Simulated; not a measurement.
**Molecular dynamics, with input and output: SiH₂O₂ (part 1 of 3)**

- system: SiH₂O₂
- method: RKS B3LYP/def2-SVP

It belongs to a series of runs on one base structure; here: dynamics from the highest image of the converged band. Figures and captions count atoms from 1; the log counts them from 0 in places.

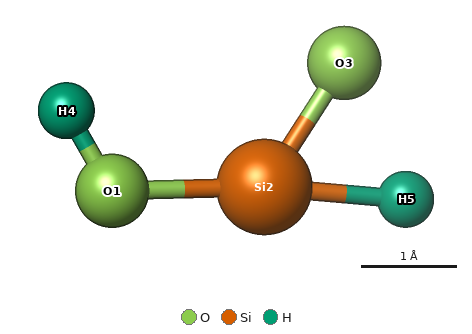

*The starting structure (ball-and-stick view, seen at a tilt; atoms are numbered from 1 in the order of the input).*

Bond lengths as drawn: H–O 0.97 Å, H–Si 1.53 Å and O–Si 1.58 to 1.65 Å.

Key numbers

- outcome: finished
- mean temperature over the second half: 2787 K
- trajectory: 200 steps, 100 fs
- ensemble: nve
- temperature in the input: 300.0 K
- time step: 0.5 fs
- potential energy (last step): −11998.4809 eV
- mean-field energy (last step): −11998.4809 eV
- largest force (length of the vector) (last step): 2.704 eV/Å
- hardware: 1 thread of Arm Neoverse V2, 24 GiB of memory available, shared host
- wall time: 3.1 min
- peak memory: 0.098 GiB

Remarks

So short a trajectory is not equilibrated.

The input
```yaml
crystal:
  periodic: [false, false, false]
  atoms:
    - { symbol: O, position_ang: [-1.404231, -0.23179, -0.164917] }
    - { symbol: Si, position_ang: [0.172012, -0.341493, 0.295248] }
    - { symbol: O, position_ang: [1.340447, 0.606307, -0.194506] }
    - { symbol: H, position_ang: [-1.651359, 0.4705, -0.790452] }
    - { symbol: H, position_ang: [1.59313, -0.577124, 0.813228] }
basis:
  gaussian: { orbitals: def2-SVP }
hamiltonian:
  xc: b3lyp
md:
  timestep: 0.5
  n_steps: 200
  ensemble: nve
  temperature: 300.0
  initial_velocities: maxwell_boltzmann
  seed: 12435
```

Command:
```bash
dft run input.yaml --threads 1 --pin off --max-ram 2048MiB --backend cpu --events-out ev --progress --plain --runs-dir out
```

What the program printed
```
Engine: dft, aarch64-unknown-linux-gnu
Functional definition: B3LYP
  parameter a0 = 0.2
  parameter ax = 0.72
  parameter ac = 0.81
  exchange = (1 - a0 - ax)*slater_x + ax*b88_x + a0*exact_x
  correlation = (1 - ac)*vwn_rpa_c + ac*lyp_c
560 factors; integrals over basis functions are off by at most 3.6e-4 eV
mean field evaluation 1: about -11986.0341 eV, gradient 7.7e1 eV
mean field evaluation 2: about -11898.6672 eV, gradient 1.8e2 eV
mean field evaluation 4: about -11997.2693 eV, gradient 1.3e1 eV
mean field evaluation 8: about -11997.5952 eV, gradient 1.3e-1 eV
mean field evaluation 16: about -11997.5920 eV, gradient 2.3e-5 eV
mean field -11997.59201233 eV, -440.9033741933 hartree, gradient 2.3e-5 eV, S^2 0.000000; 0 other end points of the search recorded, 0 dependent functions left out
the calculation of the forces begins
reference -11997.59220174 eV, -440.9033811537 hartree; 16, 16 occupied and 40, 40 virtual orbitals, 560 factors
md step     0: t =     0.00 fs  T =   300.0 K  F+E_penalty+E_count = -11997.59201233 eV  E_kin = 0.116334 eV  conserved = -11997.47567833 eV  (25 SCF iters)
these checks for a lower state are left out or cut short: starts, cluster_reference, orbital_swaps, neighbouring_geometries, increment
560 factors; integrals over basis functions are off by at most 3.6e-4 eV
mean field -11997.59129707 eV, -440.9033479079 hartree, gradient 1.3e-5 eV, S^2 0.000000; 0 other end points of the search recorded, 0 dependent functions left out
the calculation of the forces begins
reference -11997.59148637 eV, -440.9033548645 hartree; 16, 16 occupied and 40, 40 virtual orbitals, 560 factors
md step     1: t =     0.50 fs  T =   298.2 K  F+E_penalty+E_count = -11997.59129707 eV  E_kin = 0.115634 eV  conserved = -11997.47566291 eV  (25 SCF iters)
[... from here on the SCF iterations and repeated set-up lines of each step are left out, up to the last step ...]
md step     2: t =     1.00 fs  T =   293.9 K  F+E_penalty+E_count = -11997.58958990 eV  E_kin = 0.113981 eV  conserved = -11997.47560921 eV  (25 SCF iters)
md step     3: t =     1.50 fs  T =   289.4 K  F+E_penalty+E_count = -11997.58776580 eV  E_kin = 0.112235 eV  conserved = -11997.47553051 eV  (25 SCF iters)
md step     4: t =     2.00 fs  T =   287.9 K  F+E_penalty+E_count = -11997.58707763 eV  E_kin = 0.111631 eV  conserved = -11997.47544662 eV  (25 SCF iters)
md step     5: t =     2.50 fs  T =   292.7 K  F+E_penalty+E_count = -11997.58886059 eV  E_kin = 0.113487 eV  conserved = -11997.47537377 eV  (25 SCF iters)
md step     6: t =     3.00 fs  T =   306.7 K  F+E_penalty+E_count = -11997.59426973 eV  E_kin = 0.118947 eV  conserved = -11997.47532278 eV  (26 SCF iters)
md step     7: t =     3.50 fs  T =   332.2 K  F+E_penalty+E_count = -11997.60411537 eV  E_kin = 0.128820 eV  conserved = -11997.47529511 eV  (25 SCF iters)
md step     8: t =     4.00 fs  T =   370.2 K  F+E_penalty+E_count = -11997.61884490 eV  E_kin = 0.143561 eV  conserved = -11997.47528369 eV  (25 SCF iters)
md step     9: t =     4.50 fs  T =   421.3 K  F+E_penalty+E_count = -11997.63866600 eV  E_kin = 0.163391 eV  conserved = -11997.47527515 eV  (25 SCF iters)
md step    10: t =     5.00 fs  T =   486.1 K  F+E_penalty+E_count = -11997.66376364 eV  E_kin = 0.188507 eV  conserved = -11997.47525660 eV  (26 SCF iters)
md step    11: t =     5.50 fs  T =   565.5 K  F+E_penalty+E_count = -11997.69451298 eV  E_kin = 0.219291 eV  conserved = -11997.47522166 eV  (25 SCF iters)
md step    12: t =     6.00 fs  T =   661.2 K  F+E_penalty+E_count = -11997.73158675 eV  E_kin = 0.256412 eV  conserved = -11997.47517480 eV  (26 SCF iters)
md step    13: t =     6.50 fs  T =   775.6 K  F+E_penalty+E_count = -11997.77589777 eV  E_kin = 0.300768 eV  conserved = -11997.47512931 eV  (26 SCF iters)
md step    14: t =     7.00 fs  T =   911.1 K  F+E_penalty+E_count = -11997.82841010 eV  E_kin = 0.353310 eV  conserved = -11997.47510052 eV  (26 SCF iters)
md step    15: t =     7.50 fs  T =  1069.8 K  F+E_penalty+E_count = -11997.88992677 eV  E_kin = 0.414831 eV  conserved = -11997.47509530 eV  (27 SCF iters)
md step    16: t =     8.00 fs  T =  1252.9 K  F+E_penalty+E_count = -11997.96097897 eV  E_kin = 0.485865 eV  conserved = -11997.47511414 eV  (27 SCF iters)
md step    17: t =     8.50 fs  T =  1461.3 K  F+E_penalty+E_count = -11998.04183427 eV  E_kin = 0.566681 eV  conserved = -11997.47515337 eV  (27 SCF iters)
md step    18: t =     9.00 fs  T =  1695.2 K  F+E_penalty+E_count = -11998.13256109 eV  E_kin = 0.657348 eV  conserved = -11997.47521305 eV  (25 SCF iters)
md step    19: t =     9.50 fs  T =  1954.0 K  F+E_penalty+E_count = -11998.23303074 eV  E_kin = 0.757729 eV  conserved = -11997.47530210 eV  (26 SCF iters)
md step    20: t =    10.00 fs  T =  2236.7 K  F+E_penalty+E_count = -11998.34278924 eV  E_kin = 0.867355 eV  conserved = -11997.47543422 eV  (25 SCF iters)
md step    21: t =    10.50 fs  T =  2540.7 K  F+E_penalty+E_count = -11998.46083537 eV  E_kin = 0.985214 eV  conserved = -11997.47562181 eV  (25 SCF iters)
md step    22: t =    11.00 fs  T =  2861.2 K  F+E_penalty+E_count = -11998.58540176 eV  E_kin = 1.109533 eV  conserved = -11997.47586884 eV  (25 SCF iters)
md step    23: t =    11.50 fs  T =  3191.7 K  F+E_penalty+E_count = -11998.71385173 eV  E_kin = 1.237685 eV  conserved = -11997.47616648 eV  (25 SCF iters)
md step    24: t =    12.00 fs  T =  3523.3 K  F+E_penalty+E_count = -11998.84276258 eV  E_kin = 1.366268 eV  conserved = -11997.47649415 eV  (25 SCF iters)
md step    25: t =    12.50 fs  T =  3845.9 K  F+E_penalty+E_count = -11998.96819733 eV  E_kin = 1.491375 eV  conserved = -11997.47682277 eV  (25 SCF iters)
md step    26: t =    13.00 fs  T =  4149.3 K  F+E_penalty+E_count = -11999.08611847 eV  E_kin = 1.608997 eV  conserved = -11997.47712128 eV  (24 SCF iters)
md step    27: t =    13.50 fs  T =  4423.9 K  F+E_penalty+E_count = -11999.19285153 eV  E_kin = 1.715489 eV  conserved = -11997.47736274 eV  (24 SCF iters)
md step    28: t =    14.00 fs  T =  4662.3 K  F+E_penalty+E_count = -11999.28549263 eV  E_kin = 1.807961 eV  conserved = -11997.47753163 eV  (24 SCF iters)
md step    29: t =    14.50 fs  T =  4859.8 K  F+E_penalty+E_count = -11999.36214649 eV  E_kin = 1.884518 eV  conserved = -11997.47762811 eV  (23 SCF iters)
md step    30: t =    15.00 fs  T =  5013.8 K  F+E_penalty+E_count = -11999.42192067 eV  E_kin = 1.944252 eV  conserved = -11997.47766825 eV  (24 SCF iters)
md step    31: t =    15.50 fs  T =  5124.1 K  F+E_penalty+E_count = -11999.46468152 eV  E_kin = 1.987005 eV  conserved = -11997.47767693 eV  (24 SCF iters)
md step    32: t =    16.00 fs  T =  5191.1 K  F+E_penalty+E_count = -11999.49068472 eV  E_kin = 2.013011 eV  conserved = -11997.47767410 eV  (24 SCF iters)
md step    33: t =    16.50 fs  T =  5215.9 K  F+E_penalty+E_count = -11999.50027182 eV  E_kin = 2.022605 eV  conserved = -11997.47766642 eV  (24 SCF iters)
md step    34: t =    17.00 fs  T =  5199.1 K  F+E_penalty+E_count = -11999.49377274 eV  E_kin = 2.016126 eV  conserved = -11997.47764647 eV  (24 SCF iters)
md step    35: t =    17.50 fs  T =  5142.1 K  F+E_penalty+E_count = -11999.47162333 eV  E_kin = 1.994022 eV  conserved = -11997.47760089 eV  (24 SCF iters)
md step    36: t =    18.00 fs  T =  5046.8 K  F+E_penalty+E_count = -11999.43457572 eV  E_kin = 1.957054 eV  conserved = -11997.47752122 eV  (27 SCF iters)
md step    37: t =    18.50 fs  T =  4916.3 K  F+E_penalty+E_count = -11999.38383527 eV  E_kin = 1.906425 eV  conserved = -11997.47740999 eV  (27 SCF iters)
md step    38: t =    19.00 fs  T =  4754.6 K  F+E_penalty+E_count = -11999.32102997 eV  E_kin = 1.843750 eV  conserved = -11997.47728008 eV  (27 SCF iters)
md step    39: t =    19.50 fs  T =  4566.7 K  F+E_penalty+E_count = -11999.24802085 eV  E_kin = 1.770872 eV  conserved = -11997.47714864 eV  (27 SCF iters)
md step    40: t =    20.00 fs  T =  4357.1 K  F+E_penalty+E_count = -11999.16664094 eV  E_kin = 1.689611 eV  conserved = -11997.47702992 eV  (25 SCF iters)
md step    41: t =    20.50 fs  T =  4130.0 K  F+E_penalty+E_count = -11999.07847214 eV  E_kin = 1.601541 eV  conserved = -11997.47693127 eV  (28 SCF iters)
md step    42: t =    21.00 fs  T =  3888.5 K  F+E_penalty+E_count = -11998.98473124 eV  E_kin = 1.507880 eV  conserved = -11997.47685119 eV  (27 SCF iters)
md step    43: t =    21.50 fs  T =  3634.9 K  F+E_penalty+E_count = -11998.88630240 eV  E_kin = 1.409524 eV  conserved = -11997.47677850 eV  (27 SCF iters)
md step    44: t =    22.00 fs  T =  3371.0 K  F+E_penalty+E_count = -11998.78391244 eV  E_kin = 1.307215 eV  conserved = -11997.47669779 eV  (27 SCF iters)
md step    45: t =    22.50 fs  T =  3099.1 K  F+E_penalty+E_count = -11998.67837773 eV  E_kin = 1.201782 eV  conserved = -11997.47659556 eV  (27 SCF iters)
md step    46: t =    23.00 fs  T =  2822.1 K  F+E_penalty+E_count = -11998.57082499 eV  E_kin = 1.094359 eV  conserved = -11997.47646625 eV  (27 SCF iters)
md step    47: t =    23.50 fs  T =  2543.9 K  F+E_penalty+E_count = -11998.46278815 eV  E_kin = 0.986471 eV  conserved = -11997.47631726 eV  (28 SCF iters)
md step    48: t =    24.00 fs  T =  2269.2 K  F+E_penalty+E_count = -11998.35612405 eV  E_kin = 0.879960 eV  conserved = -11997.47616399 eV  (28 SCF iters)
md step    49: t =    24.50 fs  T =  2003.1 K  F+E_penalty+E_count = -11998.25280050 eV  E_kin = 0.776777 eV  conserved = -11997.47602348 eV  (27 SCF iters)
md step    50: t =    25.00 fs  T =  1750.4 K  F+E_penalty+E_count = -11998.15467244 eV  E_kin = 0.678769 eV  conserved = -11997.47590308 eV  (28 SCF iters)
md step    51: t =    25.50 fs  T =  1515.3 K  F+E_penalty+E_count = -11998.06340634 eV  E_kin = 0.587613 eV  conserved = -11997.47579338 eV  (28 SCF iters)
md step    52: t =    26.00 fs  T =  1302.2 K  F+E_penalty+E_count = -11997.98063946 eV  E_kin = 0.504967 eV  conserved = -11997.47567293 eV  (28 SCF iters)
md step    53: t =    26.50 fs  T =  1116.1 K  F+E_penalty+E_count = -11997.90830956 eV  E_kin = 0.432791 eV  conserved = -11997.47551806 eV  (29 SCF iters)
md step    54: t =    27.00 fs  T =   963.6 K  F+E_penalty+E_count = -11997.84899463 eV  E_kin = 0.373678 eV  conserved = -11997.47531624 eV  (29 SCF iters)
md step    55: t =    27.50 fs  T =   853.6 K  F+E_penalty+E_count = -11997.80606906 eV  E_kin = 0.330996 eV  conserved = -11997.47507321 eV  (28 SCF iters)
md step    56: t =    28.00 fs  T =   796.2 K  F+E_penalty+E_count = -11997.78355287 eV  E_kin = 0.308734 eV  conserved = -11997.47481909 eV  (29 SCF iters)
md step    57: t =    28.50 fs  T =   802.0 K  F+E_penalty+E_count = -11997.78560537 eV  E_kin = 0.311003 eV  conserved = -11997.47460202 eV  (28 SCF iters)
md step    58: t =    29.00 fs  T =   880.0 K  F+E_penalty+E_count = -11997.81573123 eV  E_kin = 0.341250 eV  conserved = -11997.47448170 eV  (26 SCF iters)
md step    59: t =    29.50 fs  T =  1034.9 K  F+E_penalty+E_count = -11997.87583627 eV  E_kin = 0.401321 eV  conserved = -11997.47451509 eV  (28 SCF iters)
md step    60: t =    30.00 fs  T =  1265.2 K  F+E_penalty+E_count = -11997.96536235 eV  E_kin = 0.490624 eV  conserved = -11997.47473814 eV  (28 SCF iters)
md step    61: t =    30.50 fs  T =  1561.8 K  F+E_penalty+E_count = -11998.08077696 eV  E_kin = 0.605628 eV  conserved = -11997.47514917 eV  (29 SCF iters)
md step    62: t =    31.00 fs  T =  1908.2 K  F+E_penalty+E_count = -11998.21566103 eV  E_kin = 0.739960 eV  conserved = -11997.47570084 eV  (28 SCF iters)
md step    63: t =    31.50 fs  T =  2282.7 K  F+E_penalty+E_count = -11998.36149670 eV  E_kin = 0.885188 eV  conserved = -11997.47630825 eV  (27 SCF iters)
md step    64: t =    32.00 fs  T =  2661.6 K  F+E_penalty+E_count = -11998.50900798 eV  E_kin = 1.032134 eV  conserved = -11997.47687388 eV  (27 SCF iters)
md step    65: t =    32.50 fs  T =  3023.2 K  F+E_penalty+E_count = -11998.64965896 eV  E_kin = 1.172338 eV  conserved = -11997.47732073 eV  (27 SCF iters)
md step    66: t =    33.00 fs  T =  3350.3 K  F+E_penalty+E_count = -11998.77680723 eV  E_kin = 1.299188 eV  conserved = -11997.47761901 eV  (27 SCF iters)
md step    67: t =    33.50 fs  T =  3631.8 K  F+E_penalty+E_count = -11998.88613343 eV  E_kin = 1.408348 eV  conserved = -11997.47778536 eV  (28 SCF iters)
md step    68: t =    34.00 fs  T =  3861.7 K  F+E_penalty+E_count = -11998.97534904 eV  E_kin = 1.497486 eV  conserved = -11997.47786259 eV  (28 SCF iters)
md step    69: t =    34.50 fs  T =  4037.6 K  F+E_penalty+E_count = -11999.04355988 eV  E_kin = 1.565683 eV  conserved = -11997.47787711 eV  (28 SCF iters)
md step    70: t =    35.00 fs  T =  4159.6 K  F+E_penalty+E_count = -11999.09083259 eV  E_kin = 1.613002 eV  conserved = -11997.47783032 eV  (28 SCF iters)
md step    71: t =    35.50 fs  T =  4230.3 K  F+E_penalty+E_count = -11999.11814634 eV  E_kin = 1.640435 eV  conserved = -11997.47771166 eV  (28 SCF iters)
md step    72: t =    36.00 fs  T =  4255.0 K  F+E_penalty+E_count = -11999.12753660 eV  E_kin = 1.650016 eV  conserved = -11997.47752071 eV  (28 SCF iters)
md step    73: t =    36.50 fs  T =  4241.6 K  F+E_penalty+E_count = -11999.12209823 eV  E_kin = 1.644819 eV  conserved = -11997.47727906 eV  (28 SCF iters)
md step    74: t =    37.00 fs  T =  4199.9 K  F+E_penalty+E_count = -11999.10566383 eV  E_kin = 1.628639 eV  conserved = -11997.47702483 eV  (28 SCF iters)
md step    75: t =    37.50 fs  T =  4140.0 K  F+E_penalty+E_count = -11999.08222248 eV  E_kin = 1.605423 eV  conserved = -11997.47679907 eV  (27 SCF iters)
md step    76: t =    38.00 fs  T =  4071.0 K  F+E_penalty+E_count = -11999.05529135 eV  E_kin = 1.578660 eV  conserved = -11997.47663144 eV  (27 SCF iters)
md step    77: t =    38.50 fs  T =  3999.5 K  F+E_penalty+E_count = -11999.02746032 eV  E_kin = 1.550929 eV  conserved = -11997.47653153 eV  (25 SCF iters)
md step    78: t =    39.00 fs  T =  3929.4 K  F+E_penalty+E_count = -11999.00023394 eV  E_kin = 1.523744 eV  conserved = -11997.47648970 eV  (24 SCF iters)
md step    79: t =    39.50 fs  T =  3862.3 K  F+E_penalty+E_count = -11998.97418432 eV  E_kin = 1.497704 eV  conserved = -11997.47648029 eV  (24 SCF iters)
md step    80: t =    40.00 fs  T =  3798.2 K  F+E_penalty+E_count = -11998.94934918 eV  E_kin = 1.472876 eV  conserved = -11997.47647321 eV  (24 SCF iters)
md step    81: t =    40.50 fs  T =  3737.3 K  F+E_penalty+E_count = -11998.92570426 eV  E_kin = 1.449257 eV  conserved = -11997.47644742 eV  (24 SCF iters)
md step    82: t =    41.00 fs  T =  3680.1 K  F+E_penalty+E_count = -11998.90348647 eV  E_kin = 1.427081 eV  conserved = -11997.47640545 eV  (24 SCF iters)
md step    83: t =    41.50 fs  T =  3627.8 K  F+E_penalty+E_count = -11998.88315774 eV  E_kin = 1.406782 eV  conserved = -11997.47637535 eV  (24 SCF iters)
md step    84: t =    42.00 fs  T =  3580.8 K  F+E_penalty+E_count = -11998.86497546 eV  E_kin = 1.388578 eV  conserved = -11997.47639785 eV  (24 SCF iters)
md step    85: t =    42.50 fs  T =  3537.8 K  F+E_penalty+E_count = -11998.84839101 eV  E_kin = 1.371892 eV  conserved = -11997.47649904 eV  (24 SCF iters)
md step    86: t =    43.00 fs  T =  3494.3 K  F+E_penalty+E_count = -11998.83167343 eV  E_kin = 1.355003 eV  conserved = -11997.47666994 eV  (24 SCF iters)
md step    87: t =    43.50 fs  T =  3443.1 K  F+E_penalty+E_count = -11998.81204084 eV  E_kin = 1.335169 eV  conserved = -11997.47687184 eV  (24 SCF iters)
```
